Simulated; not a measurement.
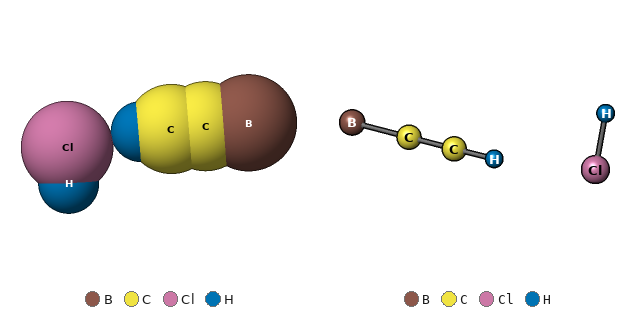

(Drawn from a calculation with the program.)

Both panels show the same species.

Count the atoms of each element.

C₂H₂BCl, 6 atoms: 2 carbon, 2 hydrogen, 1 boron and 1 chlorine. Judged by distances it falls into 2 fragments: C2HB, HCl.

Count the bonded pairs by element.

1 C–B, 1 C–C, 1 C–H, 1 Cl–H. Sticks follow a distance rule.

Time and hardware: the PBE0-D4/def2-TZVP run behind this (6 atoms in its input) took 21 s (wall time) on 2 threads of Arm Neoverse V2. The host was shared, so the time is rough. The program was a development build.
